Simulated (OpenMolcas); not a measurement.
# A workflow on C2F2 (SMILES FC#CF)

Wanted: the energy (HF/ANO-RCC-MB), then the vertical excitations (CASSCF(10,10)/ANO-RCC-VTZP), then the excited states (CASPT2(10,10)/ANO-RCC-VTZP) of C2F2. 

Program for the calculation: OpenMolcas 26.06.

### Step 1. The structure to begin with

The species is C2F2 (4 atoms), meant as a singlet with charge 0. As SMILES, `FC#CF`. The shape is that of a PBE0-D4/def2-TZVP optimisation.

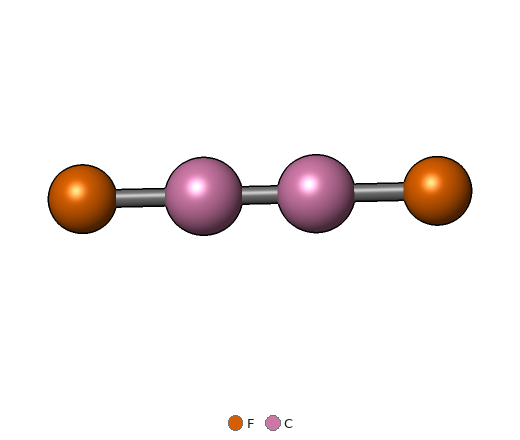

Viewed from a chosen angle; fluorine orange, carbon pink.

### Step 2. The energy at HF/ANO-RCC-MB (DKH2) (run 1)

The input, step1.input:

```
* C2F2 Hartree-Fock

&GATEWAY
 Coord
 4
 bohr
 F     -0.25775864     0.24188494     3.50128456
 C     -0.06368377     0.05706973     1.10208828
 C      0.11602918    -0.11413946    -1.12136348
 F      0.31010406    -0.29895467    -3.52055977
 Basis = ANO-RCC-MB
 Group = NoSym

&SEWARD

&SCF
 PrOrbitals = 1 1
```

Started as:

```console
$ export MOLCAS_MEM=1860
$ pymolcas step1.input > step1.log
```

What it wrote:

```text
--- Start Module: gateway ---
[...]
--- Stop Module: gateway /rc=_RC_ALL_IS_WELL_ ---
--- Start Module: seward ---
[...]
      Basis functions           20
--- Stop Module: seward /rc=_RC_ALL_IS_WELL_ ---
[...]
--- Start Module: scf ---
[...]
       Convergence after   8 Iterations
[...]
::    Total SCF energy                               -274.4912478604
[...]
      Total spin, S                                     0.0000000000
[...]
      Total electronic charge=   30.000000
      Total            charge=   -0.000000
[...]
      Dipole Moment (debye):
      Origin of the operator (angstrom)=    0.0139   -0.0151   -0.0051
                   X= -5.4165E-09               Y=  1.2093E-09               Z=  1.9854E-08           Total=  2.0615E-08
      Quadrupole Moment (debye*angstrom):
[...]
--- Stop Module: scf /rc=_RC_ALL_IS_WELL_ ---
[...]
```

It took 2.2 s on 1 thread of Arm Neoverse V1, shared host; peak memory 0.38 GiB.

### Step 3. The vertical excitations at CASSCF(10,10)/ANO-RCC-VTZP (DKH2, RICD fitting, 3 states averaged) (run 2)

The input, step2.inp:

```
&GATEWAY
Coord
4
bohr
F     -0.25775864     0.24188494     3.50128456
C     -0.06368377     0.05706973     1.10208828
C      0.11602918    -0.11413946    -1.12136348
F      0.31010406    -0.29895467    -3.52055977
Basis = ANO-RCC-MB
Group = NoSym
&SEWARD
&RASSCF
FileOrb = $CurrDir/step1.ScfOrb
Spin = 1
Nactel = 10 0 0
Inactive = 10
Ras2 = 10
CIRoot = 3 3 1
OrbListing = Nothing
>>> COPY $Project.RunFile RUNFIL1
>>> COPY $Project.RasOrb INPORB
&GATEWAY
Coord
4
bohr
F     -0.25775864     0.24188494     3.50128456
C     -0.06368377     0.05706973     1.10208828
C      0.11602918    -0.11413946    -1.12136348
F      0.31010406    -0.29895467    -3.52055977
Basis = ANO-RCC-VTZP
Group = NoSym
RICD
&SEWARD
>>> COPY $Project.RunFile RUNFIL2
&EXPBAS
&RASSCF
FileOrb = $Project.ExpOrb
Spin = 1
Nactel = 10 0 0
Inactive = 10
Ras2 = 10
CIRoot = 3 3 1
OrbListing = Nothing
OrbAppear = Compact
```

Started as:

```console
$ export MOLCAS_MEM=1860
$ pymolcas step2.inp > step2.log
```

What it wrote:

```text
--- Start Module: gateway ---
[...]
--- Stop Module: gateway /rc=_RC_ALL_IS_WELL_ ---
[...]
      Basis functions           20
[...]
      Number of active orbitals                 10
[...]
      Spin quantum number                      0.0
[...]
      Active orbitals                           10
[...]
      Number of CSFs                         19404
[...]
      Number of root(s) required                 3
[...]
      Convergence after 32 iterations
[...]
      Natural orbitals and occupation numbers for root  1
      sym 1:   1.980222   1.978335   1.981405   1.932100   1.932100   0.065860   0.065859   0.036360   0.019585   0.008174
      Natural orbitals and occupation numbers for root  2
      sym 1:   1.980860   1.978966   1.988101   1.484762   1.484580   0.514154   0.513972   0.029577   0.018040   0.006988
      Natural orbitals and occupation numbers for root  3
      sym 1:   1.980184   1.978969   1.987033   1.485014   1.485002   0.509108   0.509120   0.035542   0.023033   0.006995
      ************************************************************************************************************************
      *                                                    Final results                                                     *
[...]
::    RASSCF root number  1 Total energy:   -274.63762654
::    RASSCF root number  2 Total energy:   -274.27359869
::    RASSCF root number  3 Total energy:   -274.25617440
[...]
      Basis functions          120
[...]
--- Start Module: expbas ---
[...]
--- Stop Module: expbas /rc=_RC_ALL_IS_WELL_ ---
[...]
      Convergence after 12 iterations
[...]
      Natural orbitals and occupation numbers for root  1
      sym 1:   1.979908   1.977852   1.981387   1.942163   1.942163   0.055926   0.055926   0.034333   0.020062   0.010282
      Natural orbitals and occupation numbers for root  2
      sym 1:   1.979744   1.978106   1.987590   1.487451   1.487456   0.511519   0.511514   0.028237   0.019527   0.008856
      Natural orbitals and occupation numbers for root  3
      sym 1:   1.979202   1.978051   1.986751   1.489156   1.489155   0.508371   0.508370   0.030483   0.021577   0.008884
      ************************************************************************************************************************
      *                                                    Final results                                                     *
[...]
::    RASSCF root number  1 Total energy:   -274.93648443
::    RASSCF root number  2 Total energy:   -274.57215333
::    RASSCF root number  3 Total energy:   -274.55655798
[...]
      Total electronic charge=   30.000000
      Total            charge=   -0.000000
[...]
```

It took 47 s on 1 thread of Arm Neoverse V1, shared host; peak memory 0.38 GiB.

The roots found:

| excited state | energy (eV) |
| --- | --- |
| 1 | 9.914 |
| 2 | 10.338 |

### Step 4. The excited states at CASPT2(10,10)/ANO-RCC-VTZP (DKH2, RICD fitting, ipea shift 0.25 Eh, pt2 variant MS, 3 states averaged) (run 3)

The input, step3.input:

```
* C2F2 CASPT2

&GATEWAY
 Coord
 4
 bohr
 F     -0.25775864     0.24188494     3.50128456
 C     -0.06368377     0.05706973     1.10208828
 C      0.11602918    -0.11413946    -1.12136348
 F      0.31010406    -0.29895467    -3.52055977
 Basis=ANO-RCC-VTZP
 Group=NoSym
 RICD

&SEWARD

&RASSCF
 FileOrb=$CurrDir/step2.RasOrb
 Spin=1
 Nactel=10 0 0
 Inactive=10
 Ras2=10
 CIRoot=3 3 1
 OrbListing=Nothing
 OrbAppear=Compact

&CASPT2
 Multistate=all
 Imaginary=0.2

&RASSI
 NrOfJobIphs=1 all
 IphNames
 JOBMIX
 EJob
```

Started as:

```console
$ export MOLCAS_MEM=1860
$ pymolcas step3.input > step3.log
```

What it wrote:

```text
--- Start Module: gateway ---
[...]
      Basis functions          120
[...]
      Number of active orbitals                 10
[...]
      Spin quantum number                      0.0
[...]
      Active orbitals                           10
[...]
      Number of CSFs                         19404
[...]
      Number of root(s) required                 3
[...]
      Convergence after  6 iterations
[...]
      printout of CI-coefficients larger than  0.05 for root  1
      energy=    -274.936484
      conf/sym  1111111111     Coeff  Weight
             1  2222200000  -0.95663 0.91513
            29  2222002000   0.11424 0.01305
            43  222udud000  -0.10443 0.01091
            61  22u2d0ud00  -0.06690 0.00448
           102  2220220000   0.11424 0.01305
           120  22ud2u0d00   0.06690 0.00448
[...]
      Natural orbitals and occupation numbers for root  1
      sym 1:   1.979909   1.977853   1.981388   1.942165   1.942165   0.055924   0.055924   0.034331   0.020061   0.010282
      Natural orbitals and occupation numbers for root  2
      sym 1:   1.979745   1.978107   1.987590   1.487453   1.487454   0.511516   0.511517   0.028235   0.019526   0.008856
      Natural orbitals and occupation numbers for root  3
      sym 1:   1.979203   1.978052   1.986751   1.489157   1.489156   0.508370   0.508371   0.030481   0.021575   0.008884
      ************************************************************************************************************************
      *                                                    Final results                                                     *
[...]
::    RASSCF root number  1 Total energy:   -274.93648438
::    RASSCF root number  2 Total energy:   -274.57215330
[...]
      Dipole Moment (debye):
      Origin of the operator (angstrom)=    0.0139   -0.0151   -0.0051
                   X= -2.2075E-05               Y= -3.9050E-05               Z=  1.3847E-06           Total=  4.4879E-05
      Quadrupole Moment (debye*angstrom):
[...]
--- Start Module: caspt2 ---
[...]
::    MS-CASPT2 Root  3     Total energy:   -275.24862698
[...]
::    RASSI State    1     Total energy:    -275.58477189489190
::    RASSI State    2     Total energy:    -275.26289705962108
::    RASSI State    3     Total energy:    -275.24862698315405
[...]
  SPIN-FREE ENERGIES:
  (Shifted by EMIN (a.u.) =       -275.5847718949)
 SF State       Relative EMIN(au)   Rel lowest level(eV)    D:o, cm**(-1)
     1             0.0000000000        0.0000000000              0.0000
     2             0.3218748353        8.7586604654          70643.3608
     3             0.3361449117        9.1469690279          73775.2806
[...]
```

It took 77 s on 1 thread of Arm Neoverse V1, shared host; peak memory 0.21 GiB.

The roots found:

```csv
excited state,energy (eV),strength
1,8.759,0.0000
2,9.147,0.0000
```

### Step 5. Summary of results

```
                                                                            quantity          value
                                                  run 1, HF/ANO-RCC-MB: total energy  -274.49125 Eh
                                                 run 1, HF/ANO-RCC-MB: dipole moment         0.00 D
                                                   run 1, HF/ANO-RCC-MB: HOMO energy      -13.78 eV
                                                   run 1, HF/ANO-RCC-MB: LUMO energy        5.55 eV
                                                 run 1, HF/ANO-RCC-MB: HOMO–LUMO gap       19.33 eV
                  run 2, CASSCF(10,10)/ANO-RCC-VTZP: energy of the lowest of 3 roots  -274.93648 Eh
                   run 2, CASSCF(10,10)/ANO-RCC-VTZP: dipole moment (CASSCF density)         0.00 D
run 2, CASSCF(10,10)/ANO-RCC-VTZP: lowest excitation energy within this active space        9.91 eV
                  run 3, CASPT2(10,10)/ANO-RCC-VTZP: energy of the lowest of 3 roots  -275.58477 Eh
                   run 3, CASPT2(10,10)/ANO-RCC-VTZP: dipole moment (CASSCF density)         0.00 D
run 3, CASPT2(10,10)/ANO-RCC-VTZP: lowest excitation energy within this active space        8.76 eV
```

The orbitals (run 2, CASSCF(10,10)/ANO-RCC-VTZP) are averaged over several states, so each root lies above its own optimum (it can stand above Hartree-Fock), and forces and dipoles share that bias. The basis has no diffuse functions, so Rydberg states are missing or pushed up, and the true lowest state may lie lower. The orbitals (run 3, CASPT2(10,10)/ANO-RCC-VTZP) are averaged over several states, so each root lies above its own optimum (it can stand above Hartree-Fock), and forces and dipoles share that bias.
